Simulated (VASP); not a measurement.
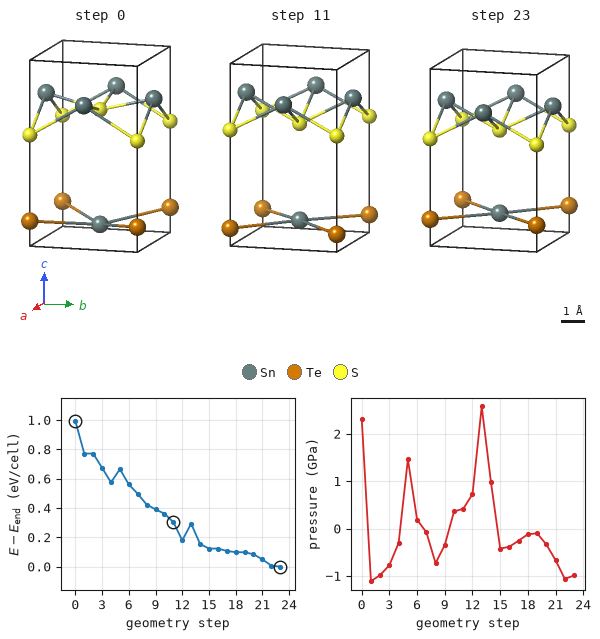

Frames of a relaxation of solid Sn$_{3}$TeS$_{2}$ (a generated structure, set up in P4mm), marked on the history of the run. A ball-and-stick model of the cell of the calculation, seen slightly off an axis.

The run lets cell and atoms move.

These are results of VASP 6.6.1, Kohn-Sham DFT of a periodic cell, PBE, VASP PAW PBE potentials, recommended, not measurements.

Input
```
SYSTEM = Sn3TeS2
  PREC = Normal
  ENCUT = 520
  EDIFF = 1E-4
  ISMEAR = 0
  SIGMA = 0.15
  LREAL = .FALSE.
  LASPH = .TRUE.
  NELM = 60
  ALGO = Fast
  ISIF = 3
  LWAVE = .FALSE.
  LCHARG = .FALSE.
  GGA = PE
  IBRION = 2
  NSW = 24
  EDIFFG = -0.08
```

Run as
```bash
cat potpaw_PBE.64/Sn_d/POTCAR potpaw_PBE.64/Te/POTCAR potpaw_PBE.64/S/POTCAR > POTCAR
mpirun -np 1 vasp_std > vasp.out
```

**What happens along the run?**

The relaxation stopped without meeting its thresholds, so the last structure isn't shown to be converged. The largest move relative to the cell is that of an S atom, 0.65 Å along −c. Largest moves by element: S 0.65 Å, Sn 0.52 Å, Te 0.13 Å. The drawn cell changes as follows: a = b 4.915 → 4.867 Å (−1.0 %), c 8.270 → 7.875 Å (−4.8 %); the volume changes by −6.7 %. Among the contacts that change: S–Sn 3.166 → 4.187 Å, S–Sn 2.533 → 2.716 Å, S–Sn 2.847 → 2.752 Å, Sn–Te 3.505 → 3.441 Å. Bond angles that change, for instance: S–Sn–S 151.9° → 127.2°, Sn–S–Sn 151.9° → 127.2°, Sn–S–Sn 86.6° → 78.6°. The space group stays P4mm (No. 99). After 23 geometry steps the energy has fallen by 0.994 eV per cell of the calculation. Largest force component: 1.3 eV/Å at the start, 0.58 eV/Å at the end. The pressure goes from 2.32 to −0.99 GPa. From step 0 to 11: an S atom moves most (0.51 Å), volume −3.6 %, energy −0.689 eV per cell of the calculation. From step 11 to 23: the Te atom moves most (0.42 Å), volume −3.2 %, energy −0.304 eV per cell of the calculation.

| step | E − E(0), meV/atom | largest force component, eV/Å | pressure, GPa | volume, Å³/atom |
| --- | --- | --- | --- | --- |
| 0 | 0.00 | 1.3010 | 2.32 | 33.303 |
| 1 | -36.95 | 0.8662 | -1.11 | 35.664 |
| 2 | -36.96 | 0.8435 | -0.98 | 35.611 |
| 3 | -53.20 | 0.5885 | -0.77 | 35.001 |
| 4 | -69.77 | 0.4829 | -0.30 | 33.994 |
| 5 | -54.61 | 0.8667 | 1.46 | 31.989 |
| 6 | -72.13 | 0.5650 | 0.19 | 33.409 |
| 7 | -82.72 | 0.5095 | -0.07 | 33.342 |
| 8 | -94.92 | 0.3794 | -0.73 | 33.179 |
| 9 | -100.46 | 0.4369 | -0.34 | 32.820 |
| 10 | -105.34 | 0.6432 | 0.36 | 32.097 |
| 11 | -114.91 | 0.5874 | 0.42 | 32.120 |
| 12 | -135.69 | 0.4561 | 0.73 | 32.153 |
| 13 | -116.66 | 0.6650 | 2.58 | 32.064 |
| 14 | -139.76 | 0.3754 | 0.98 | 32.148 |
| 15 | -145.02 | 0.2413 | -0.42 | 33.281 |
| 16 | -145.02 | 0.2537 | -0.38 | 33.232 |
| 17 | -147.70 | 0.1925 | -0.25 | 33.192 |
| 18 | -149.14 | 0.2576 | -0.12 | 33.146 |
| 19 | -149.24 | 0.2714 | -0.10 | 33.134 |
| 20 | -151.49 | 0.2100 | -0.33 | 32.952 |
| 21 | -157.32 | 0.3221 | -0.66 | 32.398 |
| 22 | -164.35 | 0.5546 | -1.06 | 31.263 |
| 23 | -165.61 | 0.5849 | -0.99 | 31.087 |

Limits of the set-up: layers or molecules are held without a dispersion correction, so their spacing is unreliable.

Run time: the PBE cell relaxation behind this (6 atoms in its input) lasted 4.7 min of wall time on one MPI rank of Intel Xeon Platinum 8559C (Emerald Rapids). The host was shared with other jobs.
